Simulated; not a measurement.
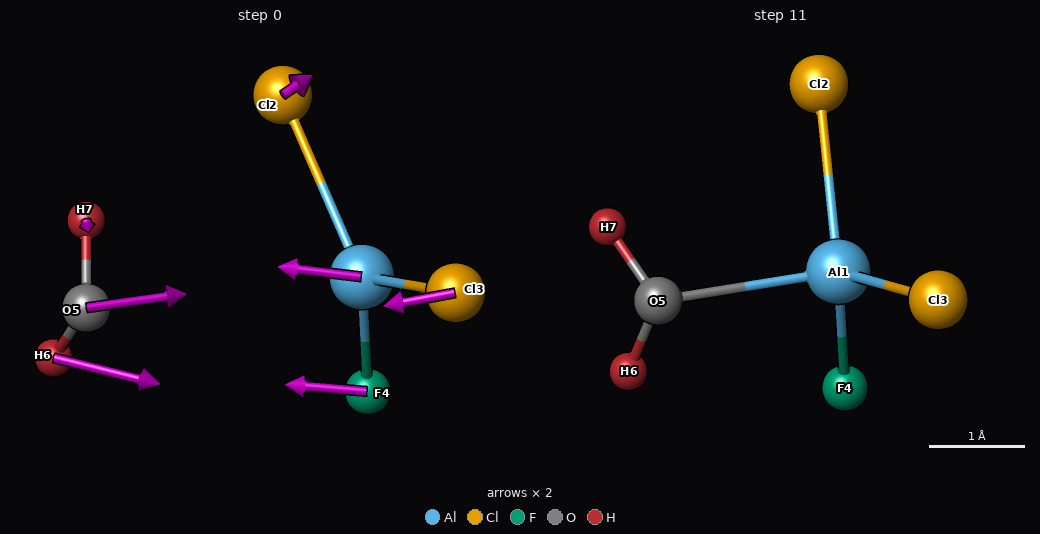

The structure of AlH2OCl2F before (left) and after (right) a relaxation, at one scale. The purple arrows give the displacements, magnified 2 times.

The picture is a ball-and-stick view, seen at a tilt.

The run was meant to prepare an end point of a later path (reaction) calculation, from a guessed geometry; whether the relaxed structure still is that end point isn't judged here.

All numbers below come from RKS PBE0/def2-SVP. Set-up: no spin polarisation; force threshold 0.03 eV/Å; at most 50 steps.

What changed between the two?

The largest move after the best rigid fit is that of H6, 0.61 Å. By element the largest moves are H 0.61 Å, O 0.55 Å, Al 0.46 Å, F 0.45 Å, Cl 0.40 Å. Near-neighbour distances that change, for instance: Al1–O5 2.955 → 1.958 Å, Al1–Cl2 2.189 → 2.117 Å, Al1–Cl3 2.073 → 2.096 Å, Al1–F4 1.654 → 1.672 Å. New bonds form, among them: Al1–O5 (2.96 → 1.96 Å). Bond angles that change, for instance: Cl3–Al1–F4 121.4° → 117.2°, H6–O5–H7 103.8° → 107.7°, Cl2–Al1–Cl3 121.0° → 118.5°. After 11 geometry steps the energy has fallen by 99.3 kJ/mol. Largest force component: 1.4 eV/Å at the start, 0.028 eV/Å at the end. Cost: 33 s on 2 threads of Arm Neoverse V1, on a shared host, peak memory 0.19 GiB.

Limits of the set-up: the start holds two separate molecules, 2.6 Å apart at their closest, whose relative position is a soft coordinate and is computed without a dispersion correction.
